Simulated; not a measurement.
# TiGe4: from a guess to a relaxed structure, part 3 of 3

Aim: relax a trial structure of TiGe4 and see where it ends.

DFT PBE, scalar-relativistic, plane waves, PAW.

## Step 4: Spin check on a coarse mesh

The input, input.yaml:

```yaml
crystal:
  lattice:
    - [4.8777078265, 0.0, 0.0]
    - [0.0, 4.8777078265, 0.0]
    - [0.0, 0.0, 4.8777078265]
  atoms:
    - { symbol: Ti, position: [0.5, 0.5, 0.5], spin: 1.0 }
    - { symbol: Ge, position: [0.5, 0.0, 0.0] }
    - { symbol: Ge, position: [0.0, 0.5, 0.0] }
    - { symbol: Ge, position: [0.0, 0.0, 0.5] }
    - { symbol: Ge, position: [0.0, 0.0, 0.0] }
basis:
  ecutwfc: 420
kpoints:
  mp_grid: { grid: [4, 4, 4] }
hamiltonian:
  xc: pbe
scf:
  occupations: { method: gaussian, width: 0.1 }
  lower_state_search: "off"
output:
  forces: true
  stress: true
  eigenvalues: true
  populations: true
magnetization:
  spin_polarized: true
```

On the command line:

```console
$ dft run input.yaml --threads 1 --pin off --max-ram 2560MiB --backend cpu --events-out ev --progress --plain --runs-dir out
```

The program printed, cut to the lines that bear on the results:

```text
[...]
SCF converged after 22 iterations
Magnetization: 1.6013 μB (34.8006 up, 33.1994 down)
Absolute magnetization: 1.7644 μB (∫|ρ↑−ρ↓|, with the PAW one-centre terms)
Spin contamination: 0.0987 ħ² per cell (⟨S²⟩ above its minimum at these occupations)
[...]
        0.000000       0.844178       0.000000
        0.000000       0.000000       0.844178
  P = ⅓ Tr σ = 0.8442 GPa (8.442 kbar)
--- Band table (eV; the first three rows and the last of 20) ---
[...]
--- Löwdin populations: 5 sites ---
  site symbol       q [e]    m [muB]
     0     Ti     11.2445     1.6304
     1     Ge     14.1689    -0.0206
     2     Ge     14.1689    -0.0206
     3     Ge     14.1689    -0.0206
     4     Ge     14.0145     0.0187
  spilling = 0.003446 (of n_electrons = 68.000000)
```

Run time: 33 s. Hardware: 1 thread of Intel Xeon at 2.50GHz (Skylake/Cascade Lake), shared host; peak memory 0.44 GiB.

Per atom:

```
atom  moment in the atom's sphere (μB)  Löwdin electrons
 Ti1                              1.43             11.24
 Ge2                             -0.01             14.17
 Ge3                             -0.01             14.17
 Ge4                             -0.01             14.17
 Ge5                              0.01             14.01
```

The Löwdin counts miss 0.23 of the 68 electrons, which the atomic orbitals do not span, so they are no charges.

The same cell is solved with trial moments on Ti. The largest site moment that stays is 1.43 μB and the cell's total 1.60 μB. The workflow keeps spin only above 0.25 μB on a site, so spin is kept from here on.

## Step 5: Full relaxation

The end of the coarse run is made exact in the group found at a tolerance of 0.06 Å and reduced to its primitive cell, now 5 atoms.

The input, input.yaml:

```yaml
crystal:
  lattice:
    - [4.8777078265, 0.0, 0.0]
    - [0.0, 4.8777078265, 0.0]
    - [0.0, 0.0, 4.8777078265]
  atoms:
    - { symbol: Ti, position: [0.5, 0.5, 0.5], spin: 1.57 }
    - { symbol: Ge, position: [0.5, 0.0, 0.0] }
    - { symbol: Ge, position: [0.0, 0.5, 0.0] }
    - { symbol: Ge, position: [0.0, 0.0, 0.5] }
    - { symbol: Ge, position: [0.0, 0.0, 0.0] }
basis:
  ecutwfc: 420
kpoints:
  mp_grid: { grid: [8, 8, 8] }
hamiltonian:
  xc: pbe
scf:
  occupations: { method: gaussian, width: 0.1 }
output:
  forces: true
  stress: true
  eigenvalues: true
  populations: true
  write_density: true
  write_potential: true
  elf: true
  volumetric_format: npy
magnetization:
  spin_polarized: true
relax:
  adjacent_minimum: "off"
  f_tol: 0.01
  max_steps: 80
  cell: { stress_tol: 0.05 }
```

On the command line:

```console
$ dft run input.yaml --threads 1 --pin off --max-ram 2560MiB --backend cpu --events-out ev --progress --plain --runs-dir out
```

The program printed:

```text
Warning: RAYON_NUM_THREADS=1 ignored (pool sized by the plan → 1); use --threads N
[... 9 set-up lines as earlier in the session ...]
Crystal: 5 atoms, lattice volume = 116.051 Å³
Basis set: ecut = 420 eV, 2301 PW (Γ), exchange–correlation on 72×72×72 points (8 copies of the dense FFT grid, shifted against one another)
Bands: 42, of which v1, the nominal top of the filled ones, is band 34 counted from 1 (33 counted from 0)
[... 1 set-up line as earlier in the session ...]
Space group: Pm-3m (ITA 221), of the structure as read, at distance tolerance 4.9e-5 Å
Magnetic group: BNS 221.92 (UNI 1594), of the structure as read, at distance tolerance 4.9e-5 Å
k-points: 35 of 512
[... 5 set-up lines as earlier in the session ...]
Initial density: superposition of atomic densities (chi_scale 0.1, normalization cell, long waves kept (reshape's long-wave potential 0.00 eV rms))
Starting moments: Σ|m| = 1.57 μB on 1 of 5 sites
[... 2 set-up lines as earlier in the session ...]
iter 1 solved again at ethr=1.44e-3 eV; its pass at ethr=3.10e-3 eV (dr2=9.81e-1 eV) is discarded
SCF iter   1: F=—  HF=-19675.043504 eV  |F-HF|=—  |Δ(HF+E_count)|=         —  Δρ=1.63e-2 (↑1.63e-2 ↓1.13e-2)  dr2=9.78e-1  dr2_m=2.19e-2  M=1.948 μB ∫|m|=1.951 μB  β_m=0.30  ethr=1.44e-3  ⟨swp⟩=1.0  Hψ=15172  notcnv=0
Mixer restart at iter 1: flushing history
preconditioner: auto → Kerker (q_TF=auto, 2.496 Å⁻¹)  [metal: Δε(μ)=0.007 eV  Ē_g=18.786 eV  σ=0.100 eV  W_gap=0.04  n_scr=26 (ndim 8)  ℏωp=26.7 eV  f_vac=0.000  D(μ)=7.26/eV (n_scr^D=80)]
spin=Collinear: Kerker preconditioning applied to the charge; magnetization (m = ρ↑ − ρ↓) channel mixes plain (no charge-response kernel on spin).
SCF iter   2: F=—  HF=-19675.107820 eV  |F-HF|=—  |Δ(HF+E_count)|=   6.43e-2  Δρ=1.14e-2 (↑1.14e-2 ↓7.97e-3)  dr2=4.56e-1  dr2_m=1.32e-2  M=1.969 μB ∫|m|=1.975 μB  β_m=0.56  ethr=1.44e-3  ⟨swp⟩=2.0  Hψ=3579  notcnv=0
SCF iter   3: F=—  HF=-19675.140366 eV  |F-HF|=—  |Δ(HF+E_count)|=   3.25e-2  Δρ=4.57e-3 (↑4.57e-3 ↓2.60e-3)  dr2=4.03e-2  dr2_m=3.64e-3  M=2.010 μB ∫|m|=2.031 μB  β_m=0.63  ethr=6.71e-4  ⟨swp⟩=2.6  Hψ=4537  notcnv=0  defer=31
SCF iter   4: F=—  HF=-19675.138896 eV  |F-HF|=—  |Δ(HF+E_count)|=         —  Δρ=1.96e-3 (↑1.96e-3 ↓7.34e-4)  dr2=3.60e-3  dr2_m=8.81e-4  M=2.017 μB ∫|m|=2.052 μB  β_m=0.63  ethr=5.93e-5  ⟨swp⟩=2.0  Hψ=5831  notcnv=0  defer=73
Mixer restart at iter 4: flushing history
SCF iter   5: F=—  HF=-19675.142898 eV  |F-HF|=—  |Δ(HF+E_count)|=   4.00e-3  Δρ=1.32e-3 (↑1.32e-3 ↓4.17e-4)  dr2=1.79e-3  dr2_m=4.20e-4  M=2.012 μB ∫|m|=2.051 μB  β_m=0.81  ethr=5.29e-6  ⟨swp⟩=2.0  Hψ=5235  notcnv=0  defer=72
SCF iter   6: F=—  HF=-19675.144502 eV  |F-HF|=—  |Δ(HF+E_count)|=   1.60e-3  Δρ=6.66e-4 (↑6.66e-4 ↓2.67e-4)  dr2=3.19e-4  dr2_m=1.15e-4  M=2.012 μB ∫|m|=2.055 μB  β_m=0.75  ethr=2.63e-6  ⟨swp⟩=2.0  Hψ=5352  notcnv=0  defer=72
SCF iter   7: F=—  HF=-19675.144437 eV  |F-HF|=—  |Δ(HF+E_count)|=   6.58e-5  Δρ=4.35e-4 (↑4.35e-4 ↓6.99e-5)  dr2=2.55e-4  dr2_m=5.02e-5  M=2.014 μB ∫|m|=2.060 μB  β_m=0.88  ethr=4.69e-7  ⟨swp⟩=2.0  Hψ=5365  notcnv=0  defer=72
SCF iter   8: F=—  HF=-19675.144592 eV  |F-HF|=—  |Δ(HF+E_count)|=   1.55e-4  Δρ=1.67e-4 (↑1.67e-4 ↓5.40e-5)  dr2=1.95e-5  dr2_m=6.17e-6  M=2.013 μB ∫|m|=2.060 μB  β_m=0.90  ethr=3.75e-7  ⟨swp⟩=2.0  Hψ=5363  notcnv=0  defer=72
SCF iter   9: F=—  HF=-19675.144616 eV  |F-HF|=—  |Δ(HF+E_count)|=   2.46e-5  Δρ=8.30e-5 (↑8.30e-5 ↓1.94e-5)  dr2=1.44e-5  dr2_m=1.57e-6  M=2.013 μB ∫|m|=2.060 μB  β_m=0.92  ethr=2.87e-8  ⟨swp⟩=2.0  Hψ=5344  notcnv=0  defer=72
SCF iter  10: F=—  HF=-19675.144616 eV  |F-HF|=—  |Δ(HF+E_count)|=   2.58e-7  Δρ=3.63e-5 (↑3.63e-5 ↓1.14e-5)  dr2=2.61e-6  dr2_m=2.62e-7  M=2.012 μB ∫|m|=2.059 μB  β_m=0.95  ethr=2.12e-8  ⟨swp⟩=2.0  Hψ=5258  notcnv=0  defer=72
SCF iter  11: F=—  HF=-19675.144617 eV  |F-HF|=—  |Δ(HF+E_count)|=   4.23e-7  Δρ=1.88e-5 (↑1.88e-5 ↓5.31e-6)  dr2=6.24e-7  dr2_m=1.04e-7  M=2.012 μB ∫|m|=2.059 μB  β_m=0.97  ethr=3.83e-9  ⟨swp⟩=2.0  Hψ=4671  notcnv=0  defer=72
SCF iter  12: F=—  HF=-19675.144617 eV  |F-HF|=—  |Δ(HF+E_count)|=   4.16e-8  Δρ=3.62e-6 (↑3.62e-6 ↓1.55e-6)  dr2=3.18e-8  dr2_m=2.70e-9  M=2.012 μB ∫|m|=2.059 μB  β_m=0.77  ethr=9.18e-10  ⟨swp⟩=2.0  Hψ=5265  notcnv=0  defer=72
SCF iter  13: F=-19675.144617 eV  HF=-19675.144617 eV  |F-HF|=1.98e-8  |Δ(HF+E_count)|=   1.46e-9  Δρ=2.70e-6 (↑2.70e-6 ↓5.99e-7)  dr2=2.07e-8  dr2_m=1.71e-9  M=2.012 μB ∫|m|=2.059 μB  ethr=4.68e-11  ⟨swp⟩=7.5  Hψ=16602  notcnv=0
the search or the solves at the SCF's close seem to have found levels that the self-consistency loop had missed (the run counts 3). By its estimate they hold under 1e-12 electrons; where the run keeps them, the occupations were computed again with them
SCF 1 converged in 13 iterations: F = -19675.144617 eV  dr2 = 2.07e-8
relax step   1: F+E_penalty+E_count = -19675.14461689 eV  Δ(F+E_penalty+E_count) = +0.000e0 eV  max|allowed force component| = 6.545e-29 eV/Å  Δτ_max = 0.0000 Å  P = +0.413 GPa  Ω = 116.051 Å³  (13 SCF iters, dr2 threshold 1.00e-7 eV, accepted)
[... 12 lines left out ...]
relax step   2: F+E_penalty+E_count = -19675.14561998 eV  Δ(F+E_penalty+E_count) = -1.003e-3 eV  max|allowed force component| = 5.364e-30 eV/Å  Δτ_max = 0.0000 Å  P = +0.094 GPa  Ω = 116.758 Å³  energy of the carried Pulay correction = -1.122e-4 eV  (4 SCF iters, dr2 threshold 4.26e-7 eV, accepted)
[... 12 lines left out ...]
relax step   3: F+E_penalty+E_count = -19675.14564976 eV  Δ(F+E_penalty+E_count) = -2.978e-5 eV  max|allowed force component| = 1.208e-29 eV/Å  Δτ_max = 0.0000 Å  P = +0.002 GPa  Ω = 116.968 Å³  energy of the carried Pulay correction = -1.455e-4 eV  (7 SCF iters, dr2 threshold 2.21e-8 eV, accepted)
[... 12 lines left out ...]
relax step   4: F+E_penalty+E_count = -19675.14580479 eV  Δ(F+E_penalty+E_count) = -1.550e-4 eV  max|allowed force component| = 1.246e-29 eV/Å  Δτ_max = 0.0000 Å  P = +0.002 GPa  Ω = 116.968 Å³  stress off target by 1.73e-3 GPa  SCF on the basis re-selected at this cell (its energy is not comparable with the rows above)  (7 SCF iters)
basis re-selected at this cell: Δ(F+E_penalty+E_count) = -1.550e-4 eV, ΔP = +0.000 GPa vs the last step (what re-selecting the basis moved, of the pressure what is left beyond the Pulay correction that the steps carried, after the strain that the cell walked since its last selection, with what the two solves' SCF thresholds leave and, on support functions, any second-order correction that the steps lacked; it is no measure of the basis error at this ecutwfc). This SCF's stress stands 1.73e-3 GPa from its target on what of the cell is left free (relax.cell.stress_tol is 5.00e-2 GPa) and its largest allowed force component is 1.25e-29 eV/Å (relax.f_tol is 1.00e-2 eV/Å): within both
SCF converged after 7 iterations
Magnetization: 2.0187 μB (35.0093 up, 32.9907 down)
Absolute magnetization: 2.0688 μB (∫|ρ↑−ρ↓|, with the PAW one-centre terms)
Spin contamination: 0.1075 ħ² per cell (⟨S²⟩ above its minimum at these occupations)
Per-site moments (μB) at R_I (Å): [(1.7090517971940127, 1.4264770977548527), (0.006534312217513143, 1.008671629029762), (0.00653431221751322, 1.008671629029762), (0.0065343122175130965, 1.008671629029762), (0.02715055126444527, 1.008671629029762)]
Free energy (F): -19675.145805 eV
Harris-Foulkes:  -19675.145805 eV  (|F-HF|=2.55e-11)
Internal energy: -19675.119571 eV  (E = F + TS)
E sigma→0 (E₀):  -19675.132688 eV
Entropy (-TS):   -0.026234 eV (-5.247 meV/atom)
Fermi energy:    8.554074 eV
--- Per-component energies (eV) ---
  E_band       = -818.519723
  E_kinetic    = 708.760284
  E_local      = -11045.552770  (includes V_loc(G=0)·N_el)
  E_nonlocal   = 1677.096869
  E_hartree    = 4809.880105
  E_xc         = -395.979648
  E_vxc        = -374.826029  (∫ρ·V_xc dr)
  E_paw        = -9117.271893  (= ΣΔE_a)
  E_vpaw       = -1403.759620  (= ΣTr[D̂ρ^β])
  E_aug_tail   = 0.001297  (compensation charges beyond the density's cutoff)
  E_ewald      = -6312.053814
  E_smearing   = -0.026234  (= −TS)
  E_closure    = 0.000000  (closes the sum)
  Σ components = -19675.145805   (vs F -19675.145805, Δ=0.00e0)
--- Forces (eV/Å), atoms counted from 1 ---
  atom   1  Ti     0.00000000     0.00000000    -0.00000000
  atom   2  Ge    -0.00000000    -0.00000000    -0.00000000
  atom   3  Ge     0.00000000    -0.00000000    -0.00000000
  atom   4  Ge    -0.00000000     0.00000000     0.00000000
  atom   5  Ge    -0.00000000     0.00000000    -0.00000000
  max |Σ_I F_I| component: 8.74e-30 eV/Å
--- Stress (GPa, compression-positive) ---
        0.001728       0.000000      -0.000000
        0.000000       0.001728      -0.000000
       -0.000000      -0.000000       0.001728
  P = ⅓ Tr σ = 0.0017 GPa (0.017 kbar)
--- Band table (eV; the first three rows and the last of 70) ---
  k-point 0 ↑: bands = ["-49.5107", "-25.7715", "-25.7715", "-25.7715", "-16.6733", "-16.6733", "-16.4995", "-16.4995", "-16.4995", "-16.2382", "-16.1462", "-16.1462", "-16.1436", "-16.1436", "-16.1436", "-16.1368", "-16.1368", "-16.1368", "-16.1274", "-16.1211", "-16.1211", "-16.1211", "-16.0139", "-16.0139", "-4.1386", "1.6375", "1.6375", "3.5224", "3.5224", "3.5224", "4.4066", "8.3303", "8.3303", "8.3303", "8.7411", "8.7411", "9.6305", "9.6305", "9.6305", "9.8933", "9.8933", "9.8933"]
[... 3 lines left out ...]
--- Relaxed structure (3 steps of the walk, 3 accepted, 1 SCFs on fresh bases) ---
  F+E_penalty+E_count = -19675.14580479 eV   max|allowed force component| = 1.246e-29 eV/Å   (the final SCF, on the basis selected at the relaxed cell)
  cell:  # Å, volume = 116.9681 Å³
    - [4.89052911044733, 1.925929944387236e-34, 1.6049416203226965e-35]
    - [-6.419766481290786e-35, 4.89052911044733, -3.209883240645393e-35]
    - [-4.81482486096809e-35, -3.209883240645393e-35, 4.89052911044733]
  atoms:
    - { symbol: Ti, position: [0.5, 0.5, 0.5] }
    - { symbol: Ge, position: [0.5, -7.45472256212367e-37, -4.112950379616393e-38] }
    - { symbol: Ge, position: [3.7427848451006586e-36, 0.5, -4.112950379466852e-38] }
    - { symbol: Ge, position: [3.665667025488275e-36, -1.0282375947604639e-37, 0.5] }
    - { symbol: Ge, position: [1.9176631143248673e-36, -2.57059398580513e-38, -4.1129503791675315e-38] }
--- Löwdin populations: 5 sites ---
  site symbol       q [e]    m [muB]
     0     Ti     11.2286     1.9414
     1     Ge     14.1960     0.0041
     2     Ge     14.1960     0.0041
     3     Ge     14.1960     0.0041
     4     Ge     13.9531     0.0466
  spilling = 0.003386 (of n_electrons = 68.000000)
```

It took 4.1 min on 1 thread of Intel Xeon at 2.50GHz (Skylake/Cascade Lake), shared host; peak memory 0.61 GiB.

Relaxation path:

| step | energy from step 1 (eV/cell) | largest force component (eV/Å) | pressure (GPa) | volume (Å³) |
| --- | --- | --- | --- | --- |
| 1 | 0.0000 | 0.0000 | 0.41 | 116.05 |
| 2 | -0.0010 | 0.0000 | 0.09 | 116.76 |
| 3 | -0.0010 | 0.0000 | 0.00 | 116.97 |
| 4 | -0.0012 | 0.0000 | 0.00 | 116.97 |

Step 1 is the start. Step 4 repeats the geometry before it on a plane-wave basis chosen anew for that cell, so its energy need not be comparable with the rows above.

|  | before | after | change |
| --- | --- | --- | --- |
| a (Å) | 4.878 | 4.891 | +0.3 % |
| b (Å) | 4.878 | 4.891 | +0.3 % |
| c (Å) | 4.878 | 4.891 | +0.3 % |
| volume (Å³/atom) | 23.21 | 23.39 | +0.8 % |
| shortest distance (Å) | 2.439 | 2.445 | +0.3 % |
| space group (0.01 Å) | Pm-3m | Pm-3m | same |

The run keeps the 48 symmetry operations of the start, so it could not have lowered the symmetry.

Site by site:

```
atom  moment in the atom's sphere (μB)  Löwdin electrons
 Ti1                              1.71             11.23
 Ge2                              0.01             14.20
 Ge3                              0.01             14.20
 Ge4                              0.01             14.20
 Ge5                              0.03             13.95
```

The Löwdin counts miss 0.23 of the 68 electrons, which the atomic orbitals do not span, so they are no charges.

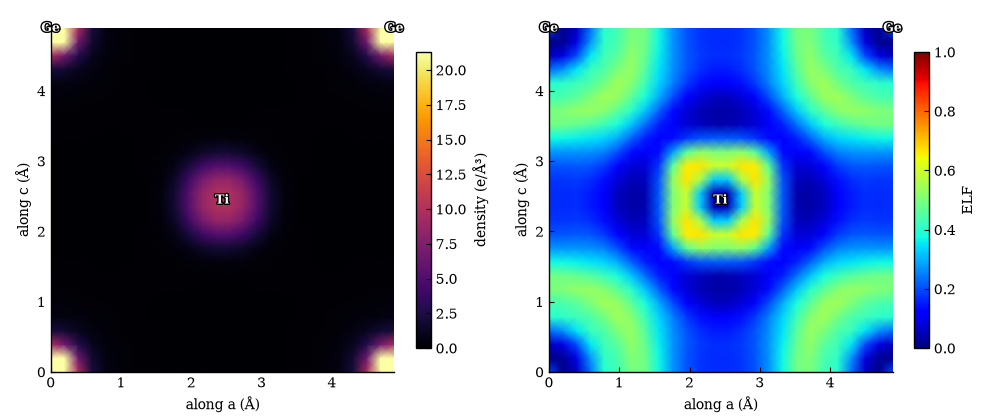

Density (left) and ELF (right) in a lattice plane of the grid's cell (edges 4.89 and 4.89 Å, at 0.500 of the third edge), which holds Ti and Ge. Only atoms in the plane are labelled; the density scale stops at 21.30 e/Å³. Both are smooth fields of the valence electrons: close to the nuclei they are not physical.

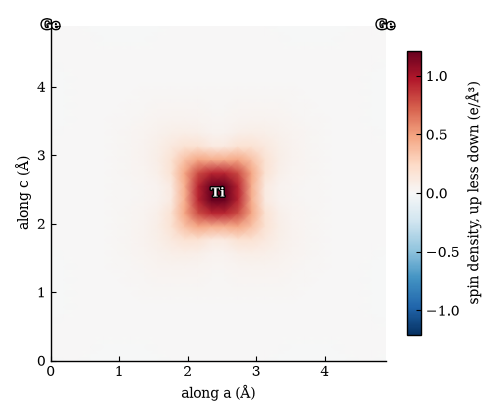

Spin density in a lattice plane of the grid's cell (edges 4.89 and 4.89 Å, at 0.500 of the third edge), which holds Ti and Ge.

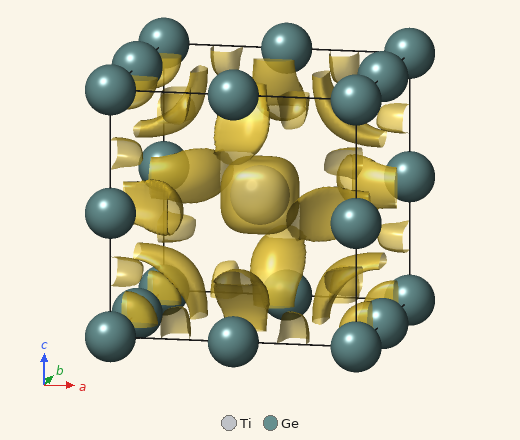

Surface of ELF = 0.48, drawn in one cell.

Outside the cores ELF peaks at 0.60 on the Ge–Ge line, 1.2 Å from Ge; 0.54 beside Ge, off the lines to its neighbours, 1.3 Å from Ge.

## Step 6: Outcome

The summary covers parts 1 to 3. Changes of volume or cell count from the first structure of part 1.

```
                              quantity                                                                      value
symmetry at the end (tolerance 0.05 Å)                                                space group Pm-3m (No. 221)
                     conventional cell  a = 4.891 Å, b = 4.891 Å, c = 4.891 Å, α = 90.00°, β = 90.00°, γ = 90.00°
                                volume                                                              23.39 Å³/atom
              energy over the elements                                                              +0.89 eV/atom
                       gap on the mesh                                                               none (metal)
                          total moment                                                               2.02 μB/cell
```

The symmetry goes from space group Fm-3m (No. 225) to space group Pm-3m (No. 221), and the volume per atom grows by 6.7 % from the first guess. The formation energy is positive, so the separate elements lie lower. No finished test with a distortion of lower symmetry is shown, so the end may be a saddle point. Where forces pass 15 eV/Å atoms stand far too close, the PAW spheres overlap strongly and those numbers are rough. Other magnetic orders were not searched.
